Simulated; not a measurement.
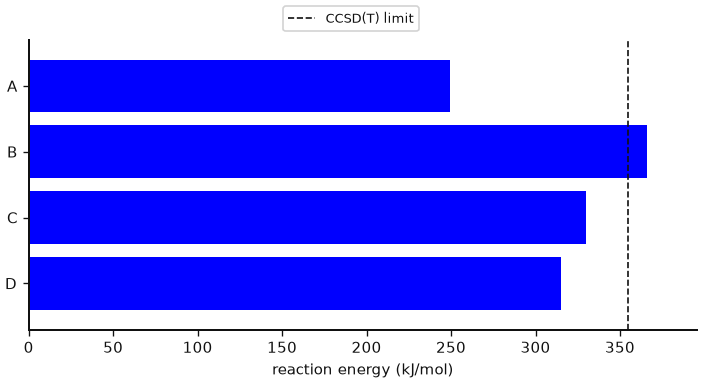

Electronic reaction energy of CH₆FNSi (NC[SiH2]F) → CH₄N ([CH2]N) [doublet] + SiH₂F (F[SiH2]) [doublet] (SMILES in brackets) at several levels (functionals in def2-TZVPP unless a basis is named), isolated molecules at PBE0-D4 triple-zeta geometries, minima by their frequencies, no zero-point or thermal terms. The line is frozen-core CCSD(T) at the basis limit (MP2 extrapolated from triple and quadruple zeta, plus CCSD(T) less MP2 in a smaller set). The limit lies 9.0 kJ/mol from CCSD(T)/def2-TZVPP, so the line itself is uncertain by a part of that.

### The letters stand for BHLYP-D4, BLYP-D4, HF/def2-QZVPP and MP2/def2-limit. Which is which?

A: HF/def2-QZVPP (249.7 kJ/mol); B: MP2/def2-limit (366.2 kJ/mol); C: BHLYP-D4 (329.8 kJ/mol); D: BLYP-D4 (315.0 kJ/mol).

Caveats: one conformer of each flexible molecule.
